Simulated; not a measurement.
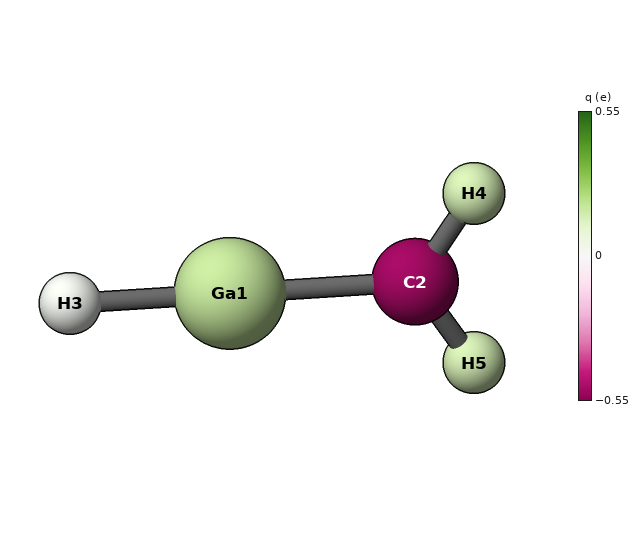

Atoms are coloured by their Mulliken charges. The geometry was computed by an optimisation with PBE0-D4/def2-TZVP. Method: RKS PBE0-D4/def2-TZVP.

**Which atom carries the highest charge (most positive or least negative)?**

Ga1 (0.18 e).

**And the lowest?**

C2 (−0.50 e).

List the Mulliken charges.

```csv
atom,value (e)
Ga1,0.18
C2,−0.50
H3,0.02
H4,0.15
H5,0.15
```

Mulliken values depend strongly on the basis set and can even reverse the polarity of a bond.

Time and hardware: the PBE0-D4/def2-TZVP relaxation behind this (5 atoms in its input) took 4 s on 4 threads of Arm Neoverse V2. The host was shared, so the time is rough. The program was a development build.
